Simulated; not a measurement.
# Calculations on BSiNH6S

**1. Relaxation**

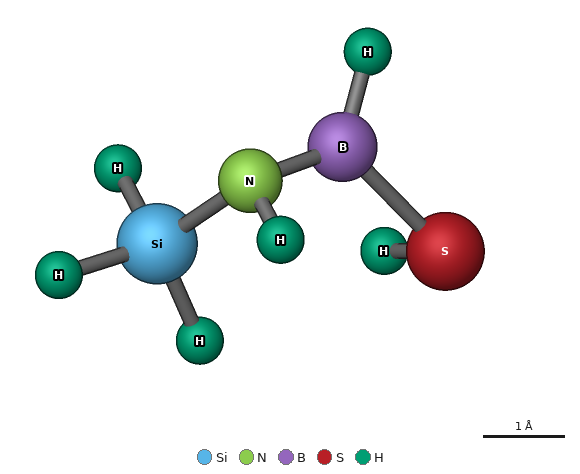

BSiNH$_{6}$S, before the relaxation. Style: ball-and-stick. Shown from a free direction.

The run was meant to prepare an end point of a later path (torsion) calculation, from a guessed geometry; whether the relaxed structure still is that end point isn't judged here.

All numbers below come from RKS BHLYP-D4/6-31G* in the program.

Input
```yaml
crystal:
  periodic: [false, false, false]
  atoms:
    - { symbol: Si, position_ang: [-1.086, 0.2207, -0.7392] }
    - { symbol: "N", position_ang: [-0.4674, -1.0106, 0.3169] }
    - { symbol: B, position_ang: [0.6511, -0.4098, 1.1107] }
    - { symbol: S, position_ang: [2.4047, 0.0224, 0.3009] }
    - { symbol: H, position_ang: [-2.2688, -0.2902, -1.5231] }
    - { symbol: H, position_ang: [-1.597, 1.4189, 0.0579] }
    - { symbol: H, position_ang: [-0.0781, 0.7211, -1.6951] }
    - { symbol: H, position_ang: [-0.0264, -1.7394, -0.2984] }
    - { symbol: H, position_ang: [0.601, -0.3369, 2.343] }
    - { symbol: H, position_ang: [1.9501, 1.3526, 0.1293] }
basis:
  gaussian: { orbitals: "6-31G*" }
hamiltonian:
  xc: { name: BHLYP }
  dispersion: d4
relax:
  f_tol: 0.015
  max_steps: 40
```

Run as
```bash
dft run input.yaml --threads 1 --pin off --max-ram 2048MiB --backend cpu --events-out ev --progress --plain --runs-dir out
```

Question: Where does the relaxation end?

Answer: H10 moves most after the best rigid fit: 2.46 Å. By element the largest moves are H 2.46 Å, N 1.07 Å, S 1.00 Å, B 0.69 Å, Si 0.41 Å. Some distances before and after: B3–S4 1.979 → 1.821 Å, N2–B3 1.497 → 1.401 Å, S4–H10 1.416 → 1.334 Å, Si1–H6 1.527 → 1.470 Å. Bond angles that change, for instance: Si1–N2–B3 107.7° → 126.4°, B3–N2–H8 106.0° → 117.1°, Si1–N2–H8 106.6° → 116.5°. Among other motions, groups turn about B3–S4 by about 90°. After 25 accepted moves (28 points after the start) the energy has fallen by 188.3 kJ/mol. The largest force component goes from 2.5 to 0.012 eV/Å. The line search rejected the trial steps at points 14, 17, 25 of the run, counted from 0. The forces were under the threshold at step 18 (counted from 0), but the run went on from there.

Final geometry:

```xyz
10

Si   -1.4806    0.1611   -0.8386
N     0.0947   -0.4268   -0.3755
B     0.8901    0.0597    0.6707
S     2.5211   -0.6840    0.9932
H    -2.4854   -0.9184   -0.7595
H    -1.8354    1.2501    0.0835
H    -1.4672    0.6592   -2.2291
H     0.4679   -1.1889   -0.9187
H     0.5108    0.9543    1.3482
H     2.8672    0.0826    2.0288
```

The end point in the same view:

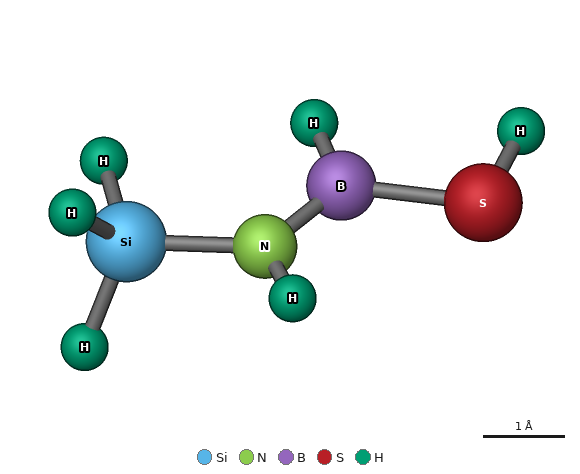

**2. Relaxation**

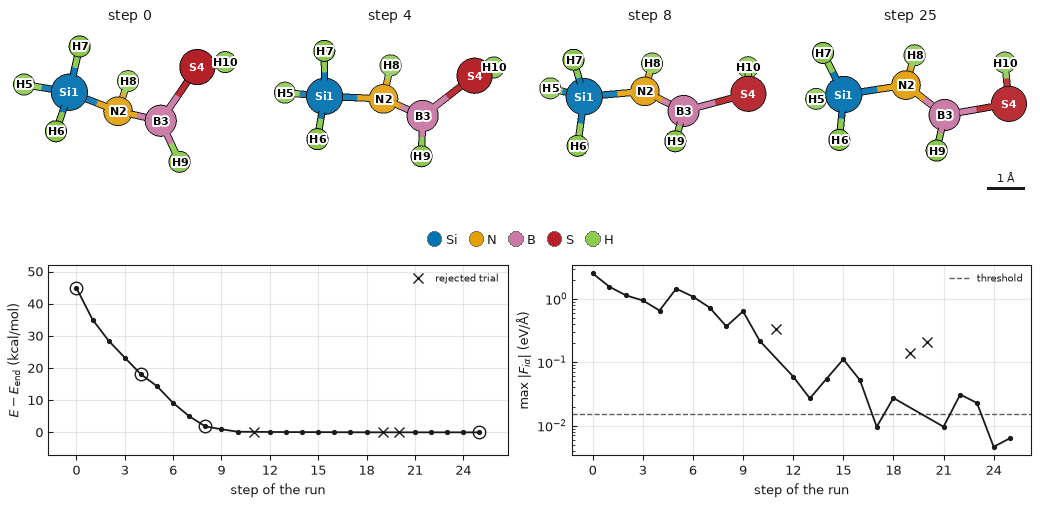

Frames of a relaxation of BSiNH6S, marked on the history of the run. Style: ball-and-stick. Shown at a tilt.

The run was meant to prepare an end point of a later path (torsion) calculation, from a guessed geometry; whether the relaxed structure still is that end point isn't judged here.

Computed with RKS BHLYP-D4/6-31G*. Set-up: no spin polarisation; force threshold 0.015 eV/Å; at most 40 steps.

> Describe the path.

The energy falls by 44.9 kcal/mol in 22 accepted moves (25 points after the start). The largest force component goes from 2.5 to 0.0064 eV/Å. The line search rejected the trial steps at points 11, 19, 20 of the run, counted from 0. The forces were under the threshold at step 17 (counted from 0), but the run went on from there. The largest move after the best rigid fit is that of S4, 1.69 Å. Largest moves by element: S 1.69 Å, H 1.02 Å, N 1.00 Å, B 0.27 Å, Si 0.16 Å. Among the contacts that change: B3–S4 1.979 → 1.816 Å, N2–B3 1.497 → 1.402 Å, S4–H10 1.416 → 1.339 Å, Si1–H6 1.527 → 1.470 Å. Bond angles that change, for instance: Si1–N2–B3 107.7° → 126.2°, B3–N2–H8 106.0° → 117.4°, B3–S4–H10 88.3° → 99.5°. Among other motions, groups turn about B3–S4 by about 90°. Cost: 71 s on 1 thread of AMD EPYC 9R14 (Zen 4), on a shared host, peak memory 0.18 GiB. From step 0 to 4: H9 moves most (0.70 Å), energy −26.9 kcal/mol. From step 4 to 8: S4 moves most (0.70 Å), energy −16.2 kcal/mol. From step 8 to 25: H7 moves most (0.46 Å), energy −1.84 kcal/mol.

**3. Path**

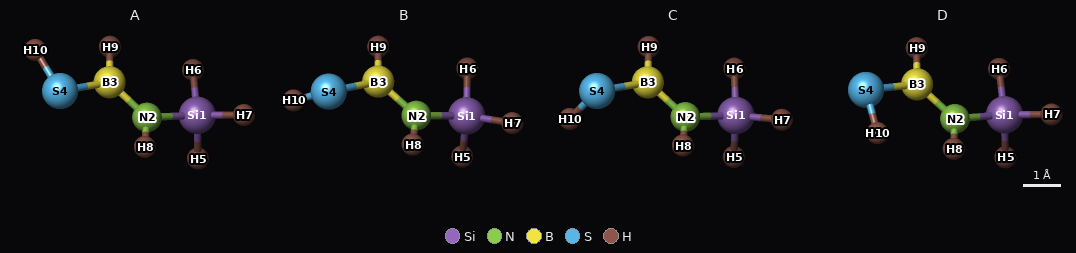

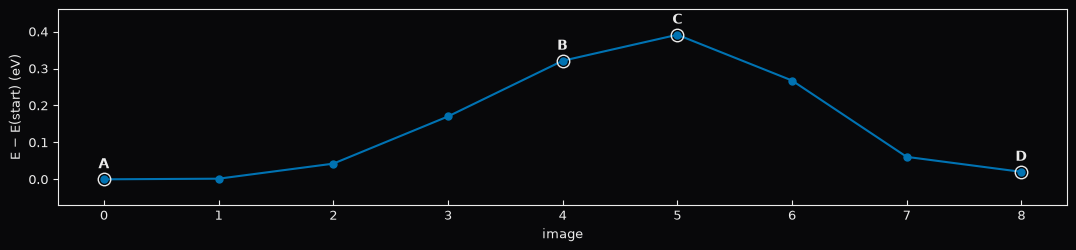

NEB run on BSiNH₆S. Images are numbered from 0 (start) to 8 (end). Frames A to D are images 0, 4, 5, 8. Style: ball-and-stick. Shown at a tilt.

Computed with RKS BHLYP-D4/6-31G*. Set-up: 7 movable images; climbing image; force threshold 0.05 eV/Å; iteration limit 60; starting path through a guess of the saddle point.

Question: What happens along the path, and what is the barrier?

Answer: The motion is a rotation about the B3–S4 bond by about 180°. No bond forms or breaks between the ends. Bond angles that change up to the highest image, for instance: B3–S4–H10 97.8° → 94.7°. The energy climbs by 0.39 eV to image 5 and then falls by 0.37 eV, so the end point sits at +0.02 eV. The band converged in 39 iterations, with a climbing image at the top. At the top, the vibrational analysis gives one imaginary mode (377i cm⁻¹), as a transition state must have.
